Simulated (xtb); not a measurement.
## Frequency calculation of HfCl4

HfCl4, computed with GFN1-xTB (xtb 6.7.1 later snapshot).

The geometry was optimised with GFN1-xTB.

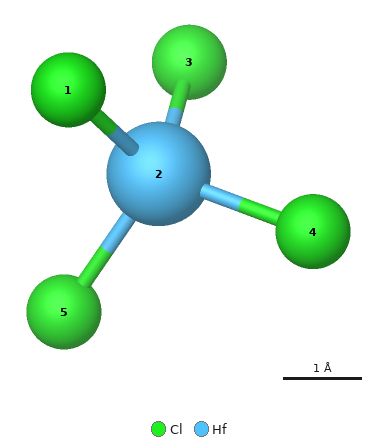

Figure 1. The structure as given in the input (ball-and-stick view, seen at a tilt; atoms are numbered from 1 in the order of the input). Sticks mark near contacts. Bond lengths as drawn: Cl–Hf 2.29 Å.

### Input file (struc.xyz)
```
5
Cl4Hf
Cl    -0.04919100    -0.21600500     2.28017000
Hf    -0.00000400    -0.00000400    -0.00000400
Cl     1.48871700    -1.50393200    -0.87758000
Cl    -2.08776600    -0.40693400    -0.85082500
Cl     0.64824400     2.12687500    -0.55176000
```

### File input.inp
```
$hess
   step=0.002
$end
```

Command:
```bash
xtb struc.xyz --gfn1 --input input.inp --uhf 0 --hess > struc.out
```

### Log
```
* xtb version 6.7.1
   ID    Z sym.   atoms
    1   17 Cl     1, 3-5
    2   72 Hf     2

           -------------------------------------------------
          |                Calculation Setup                |
           -------------------------------------------------

          program call               : xtb struc.xyz --gfn1 --input input.inp --uhf 0 --hess
          coordinate file            : struc.xyz
          omp threads                :                     1

########################################################################
[WARNING] Please study the warnings concerning your input carefully
-1- prog_main_parseArguments: The use of '--gfn1' is discouraged, please use '--gfn 1' next time
########################################################################

           -------------------------------------------------
          |                 G F N 1 - x T B                 |
           -------------------------------------------------

      * Hamiltonian:
        H0-scaling (s, p, d)           1.850000    2.250000    2.000000
        zeta-weighting                 0.000000
      * Dispersion:
        s8                             2.400000
        a1                             0.630000
        a2                             5.000000
        s9                             0.000000
      * Repulsion:
        kExp                           1.500000
        rExp                           1.000000
      * Coulomb:
        alpha                          2.000000
        third order                    atomic
        anisotropic                    false
      * Halogen bond correction:
        rad-scale                      1.300000
        damping                        0.440000

          ...................................................
          :                      SETUP                      :
          :.................................................:
          :  # basis functions                  50          :
          :  # atomic orbitals                  45          :
          :  # shells                           15          :
          :  # electrons                        32          :
          :  # halogen bonds                     0          :
          :  max. iterations                   250          :
          :  Hamiltonian                  GFN1-xTB          :
          :  restarted?                      false          :
          :  GBSA solvation                  false          :
          :  PC potential                    false          :
          :  electronic temp.          300.0000000     K    :
          :  accuracy                    1.0000000          :
          :  -> integral cutoff          0.2500000E+02      :
          :  -> integral neglect         0.1000000E-07      :
          :  -> SCF convergence          0.1000000E-05 Eh   :
          :  -> wf. convergence          0.2000000E-04 e    :
          :  Broyden damping             0.4000000          :
          :  net charge                          0          :
          :  unpaired electrons                  0          :
          ...................................................

 iter      E             dE          RMSdq      gap      omega  full diag
   1    -18.4147604 -0.184148E+02  0.812E+00    4.19       0.0  T
   2    -18.4039962  0.107642E-01  0.445E+00    3.09       1.0  T
   3    -18.3510541  0.529420E-01  0.433E+00    4.85       1.0  T
   4    -18.4303009 -0.792468E-01  0.753E-01    3.84       1.0  T
   5    -18.4332502 -0.294930E-02  0.274E-01    3.70       1.0  T
   6    -18.4336138 -0.363572E-03  0.593E-02    3.64       1.0  T
   7    -18.4336328 -0.189368E-04  0.696E-03    3.63       6.4  T
   8    -18.4336329 -0.172161E-06  0.373E-03    3.63      12.0  T
   9    -18.4336330 -0.698883E-07  0.653E-06    3.63    6851.3  T
  10    -18.4336330 -0.270006E-12  0.755E-08    3.63  100000.0  T

   *** convergence criteria satisfied after 10 iterations ***

         #    Occupation            Energy/Eh            Energy/eV
      -------------------------------------------------------------
         1        2.0000           -0.9736207             -26.4936
       ...           ...                  ...                  ...
        10        2.0000           -0.5180352             -14.0965
        11        2.0000           -0.5164590             -14.0536
        12        2.0000           -0.5164587             -14.0536
        13        2.0000           -0.5164584             -14.0535
        14        2.0000           -0.5101105             -13.8808
        15        2.0000           -0.5101103             -13.8808
        16        2.0000           -0.5101101             -13.8808 (HOMO)
        17                         -0.3767291             -10.2513 (LUMO)
        18                         -0.3767291             -10.2513
        19                         -0.3467410              -9.4353
        20                         -0.3467409              -9.4353
        21                         -0.3467406              -9.4353
       ...                                ...                  ...
        45                          0.2373820               6.4595
      -------------------------------------------------------------
                  HL-Gap            0.1333811 Eh            3.6295 eV
             Fermi-level           -0.4434196 Eh          -12.0661 eV

 SCC (total)                   0 d,  0 h,  0 min,  0.008 sec
 SCC setup                      ...        0 min,  0.000 sec (  0.581%)
 Dispersion                     ...        0 min,  0.000 sec (  0.237%)
 classical contributions        ...        0 min,  0.000 sec (  0.043%)
 integral evaluation            ...        0 min,  0.002 sec ( 23.907%)
 iterations                     ...        0 min,  0.003 sec ( 38.593%)
 molecular gradient             ...        0 min,  0.003 sec ( 35.382%)
 printout                       ...        0 min,  0.000 sec (  1.124%)

         :::::::::::::::::::::::::::::::::::::::::::::::::::::
         ::                     SUMMARY                     ::
         :::::::::::::::::::::::::::::::::::::::::::::::::::::
         :: total energy             -18.391471764009 Eh    ::
         :: gradient norm              0.000003785303 Eh/a0 ::
         :: HOMO-LUMO gap              3.629483128051 eV    ::
         ::.................................................::
         :: SCC energy               -18.433632997377 Eh    ::
         :: -> electrostatic           0.106467704699 Eh    ::
         :: repulsion energy           0.045191275609 Eh    ::
         :: dispersion energy         -0.003030042241 Eh    ::
         :: halogen bond corr.         0.000000000000 Eh    ::
         :: add. restraining           0.000000000000 Eh    ::
         :: total charge              -0.000000000000 e     ::
         :::::::::::::::::::::::::::::::::::::::::::::::::::::

           -------------------------------------------------
          |                Numerical Hessian                |
           -------------------------------------------------
step length          :   0.00200
SCC accuracy         :   0.30000
Hessian scale factor :   1.00000
frozen atoms in %    :   0.00000    0
RMS gradient         :   0.00000
estimated CPU  time      0.00 min

writing file <hessian>, containing the non-mass-weighted Hessian matrix in atomic units (Eₕ/Bohr²).

 projected vibrational frequencies (cm⁻¹)
eigval :       -0.00    -0.00     0.00     0.00     0.00     0.00
eigval :       71.87    71.87    82.52    82.52    82.52   341.48
eigval :      376.16   376.16   376.16
           -------------------------------------------------
          |                Property Printout                |
           -------------------------------------------------

    * Orbital Energies and Occupations

         #    Occupation            Energy/Eh            Energy/eV
      -------------------------------------------------------------
         1        2.0000           -0.9736207             -26.4936
       ...           ...                  ...                  ...
         4        2.0000           -0.9628896             -26.2016
         5        2.0000           -0.5845523             -15.9065
         6        2.0000           -0.5375035             -14.6262
         7        2.0000           -0.5375033             -14.6262
         8        2.0000           -0.5375030             -14.6262
         9        2.0000           -0.5180352             -14.0965
        10        2.0000           -0.5180352             -14.0965
        11        2.0000           -0.5164590             -14.0536
        12        2.0000           -0.5164587             -14.0536
        13        2.0000           -0.5164584             -14.0535
        14        2.0000           -0.5101105             -13.8808
        15        2.0000           -0.5101103             -13.8808
        16        2.0000           -0.5101101             -13.8808 (HOMO)
        17                         -0.3767291             -10.2513 (LUMO)
        18                         -0.3767291             -10.2513
        19                         -0.3467410              -9.4353
        20                         -0.3467409              -9.4353
        21                         -0.3467406              -9.4353
        22                         -0.1058183              -2.8795
        23                         -0.0879033              -2.3920
        24                         -0.0879033              -2.3920
        25                         -0.0879032              -2.3920
        26                         -0.0853036              -2.3212
        27                         -0.0853034              -2.3212
       ...                                ...                  ...
        45                          0.2373820               6.4595
      -------------------------------------------------------------
                  HL-Gap            0.1333811 Eh            3.6295 eV
             Fermi-level           -0.4434196 Eh          -12.0661 eV

  Mulliken/CM5 charges         n(s)   n(p)   n(d)
     1     -0.30407 -0.40938   1.830  5.479 -0.005
     2      1.21627  1.63750   0.657  1.192  0.934
     3     -0.30407 -0.40938   1.830  5.479 -0.005
     4     -0.30407 -0.40938   1.830  5.479 -0.005
     5     -0.30407 -0.40938   1.830  5.479 -0.005

Wiberg/Mayer (AO) data.
largest (>0.10) Wiberg bond orders for each atom

 ---------------------------------------------------------------------------
     #   Z sym  total        # sym  WBO       # sym  WBO       # sym  WBO
 ---------------------------------------------------------------------------
     1  17      1.216 --     2      1.120
     2  72      4.480 --     3      1.120     4      1.120     1      1.120
                             5      1.120
     3  17      1.216 --     2      1.120
     4  17      1.216 --     2      1.120
     5  17      1.216 --     2      1.120
 ---------------------------------------------------------------------------

Topologies differ in total number of bonds
Writing topology from bond orders to xtbtopo.mol

 dipole moment from electron density (au)
     X       Y       Z
  -0.0000  -0.0000  -0.0000  total (Debye):    0.000

           -------------------------------------------------
          |               Frequency Printout                |
           -------------------------------------------------
 projected vibrational frequencies (cm⁻¹)
eigval :       -0.00    -0.00     0.00     0.00     0.00     0.00
eigval :       71.87    71.87    82.52    82.52    82.52   341.48
eigval :      376.16   376.16   376.16
 reduced masses (amu)
    1:     55.99    2:     62.52    3:     39.25    4:     36.41    5:     48.51    6:     41.60
    7:     35.45    8:     35.45    9:     43.56   10:     43.56   11:     43.56   12:     35.45
   13:     42.65   14:     42.65   15:     42.65
 IR intensities (km·mol⁻¹)
    1:      0.00    2:      0.00    3:      0.00    4:      0.00    5:      0.00    6:      0.00
Molecule has the following symmetry elements: 4*(C3) 3*(C2) 3*(S4) 6*(sigma)
It seems to be the Td point group
    7:      0.00    8:      0.00    9:     24.06   10:     24.05   11:     24.00   12:      0.00
   13:     68.48   14:     68.48   15:     68.47
 Raman intensities (Ä⁴*amu⁻¹)
    1:      0.00    2:      0.00    3:      0.00    4:      0.00    5:      0.00    6:      0.00
    7:      0.00    8:      0.00    9:      0.00   10:      0.00   11:      0.00   12:      0.00
   13:      0.00   14:      0.00   15:      0.00
 output can be read by thermo (or use thermo option).
 writing <g98.out> molden fake output.
 recommended (thermochemical) frequency scaling factor: 1.0
           -------------------------------------------------
          |             Thermodynamic Functions             |
           -------------------------------------------------

td  symmetry found (for desy threshold:  0.10E+00) used in thermo

          ...................................................
          :                      SETUP                      :
          :.................................................:
          :  # frequencies                           9      :
          :  # imaginary freq.                       0      :
          :  linear?                             false      :
          :  only rotor calc.                    false      :
          :  symmetry                               td      :
          :  rotational number                      12      :
          :  scaling factor                  1.0000000      :
          :  rotor cutoff                   50.0000000 cm⁻¹ :
          :  imag. cutoff                  -20.0000000 cm⁻¹ :
          :.................................................:

    mode    ω/cm⁻¹     T·S(HO)/kcal·mol⁻¹    T·S(FR)/kcal·mol⁻¹   T·S(vib)
   ------------------------------------------------------------------------
       1     71.87    -1.22282 ( 81.02%)    -0.94891 ( 18.98%)    -1.17084
       2     71.87    -1.22282 ( 81.02%)    -0.94891 ( 18.98%)    -1.17084
       3     82.52    -1.14193 ( 88.12%)    -0.90801 ( 11.88%)    -1.11414
       4     82.52    -1.14192 ( 88.12%)    -0.90800 ( 11.88%)    -1.11414
       5     82.52    -1.14191 ( 88.12%)    -0.90800 ( 11.88%)    -1.11413
   ------------------------------------------------------------------------

   temp. (K)  partition function   enthalpy   heat capacity  entropy
                                   cal/mol     cal/K/mol   cal/K/mol   J/K/mol
 298.15  VIB   693.                 3298.407     15.258     23.434
         ROT  0.704E+05              888.727      2.981     25.161
         INT  0.488E+08             4187.135     18.239     48.595
         TR   0.175E+27             1481.212      4.968     43.188
         TOT                        5668.3471    23.2073    91.7827   384.0188

       T/K    H(0)-H(T)+PV         H(T)/Eh          T*S/Eh         G(T)/Eh
   ------------------------------------------------------------------------
    298.15    0.903309E-02    0.132734E-01    0.436089E-01   -0.303356E-01
   ------------------------------------------------------------------------

         :::::::::::::::::::::::::::::::::::::::::::::::::::::
         ::                  THERMODYNAMIC                  ::
         :::::::::::::::::::::::::::::::::::::::::::::::::::::
         :: total free energy         -18.421807317524 Eh   ::
         ::.................................................::
         :: total energy              -18.391471764009 Eh   ::
         :: zero point energy           0.004240282864 Eh   ::
         :: G(RRHO) w/o ZPVE           -0.034575836380 Eh   ::
         :: G(RRHO) contrib.           -0.030335553515 Eh   ::
         :::::::::::::::::::::::::::::::::::::::::::::::::::::

           -------------------------------------------------
          | TOTAL ENERGY              -18.391471764009 Eh   |
          | TOTAL ENTHALPY            -18.378198394989 Eh   |
          | TOTAL FREE ENERGY         -18.421807317524 Eh   |
          | GRADIENT NORM               0.000003785046 Eh/α |
          | HOMO-LUMO GAP               3.629483151550 eV   |
           -------------------------------------------------

------------------------------------------------------------------------
------------------------------------------------------------------------
 total:
 *  cpu-time:     0 d,  0 h,  0 min,  0.208 sec
 * ratio c/w:     1.000 speedup
 SCF:
 *  cpu-time:     0 d,  0 h,  0 min,  0.008 sec
 * ratio c/w:     0.999 speedup
 analytical hessian:
 *  cpu-time:     0 d,  0 h,  0 min,  0.195 sec
 * ratio c/w:     1.000 speedup
```

### File vibspectrum
```
$vibrational spectrum
#  mode     symmetry     wave number   IR intensity    selection rules
#                         cm**(-1)      (km*mol⁻¹)        IR
     1                      -0.00         0.00000          -
     2                      -0.00         0.00000          -
     3                       0.00         0.00000          -
     4                       0.00         0.00000          -
     5                       0.00         0.00000          -
     6                       0.00         0.00000          -
     7        a             71.87         0.00004         NO
     8        a             71.87         0.00001         NO
     9        a             82.52        24.05584         YES
    10        a             82.52        24.05316         YES
    11        a             82.52        23.99981         YES
    12        a            341.48         0.00001         NO
    13        a            376.16        68.48032         YES
    14        a            376.16        68.47501         YES
    15        a            376.16        68.47491         YES
$end
```

### Standard error
```
normal termination of xtb
```

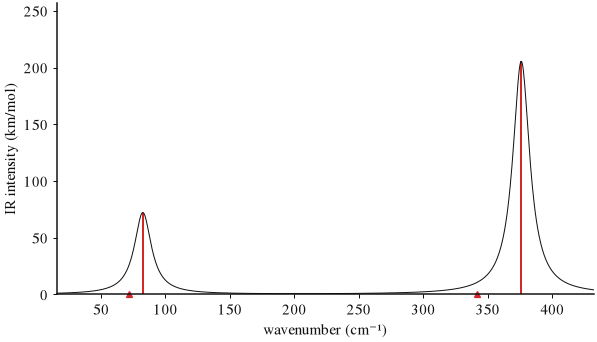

Figure 2. Harmonic infrared spectrum, unscaled: sticks (degenerate modes added up, dark ones marked on the axis) with a Lorentzian envelope of 16 cm⁻¹ full width, scaled to the tallest stick. 9 modes from 72 to 376 cm⁻¹, none imaginary. The strongest line is at 376 cm⁻¹ (205 km/mol). All modes, in cm⁻¹ (km/mol): 72 (0.0), 72 (0.0), 83 (24), 83 (24), 83 (24), 341 (0.0), 376 (68), 376 (68), 376 (68).

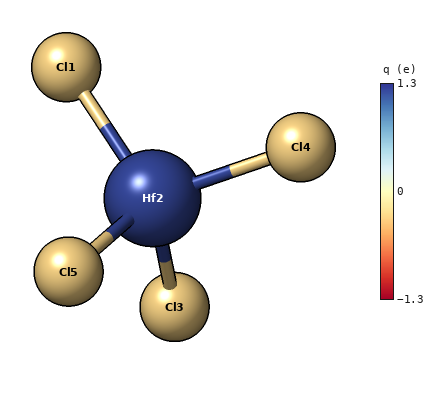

Figure 3. Mulliken charges, as the colour of each atom (ball-and-stick view, seen at a tilt; atoms are numbered from 1 in the order of the input). By element: Cl −0.30 and Hf +1.22 e.

### Key numbers

```tsv
quantity	value
outcome	converged
electrons treated	32
total energy	−18.391472 hartree
dispersion energy	−0.003030 hartree
basis functions	50
HOMO	−13.88 eV
LUMO	−10.25 eV
zero-point energy	0.004240 hartree
dipole moment	0.00 D
wavenumbers, lowest and highest	72 and 376 cm⁻¹
hardware	1 thread of Arm Neoverse V2, 24 GiB of memory available, shared host
peak memory	0.076 GiB
```

### Notes

Settings chosen away from the usual ones: method = gfn1-xtb; task = frequencies; x = {"hess_step": 0.002}; geo = {"prev": "A"}.
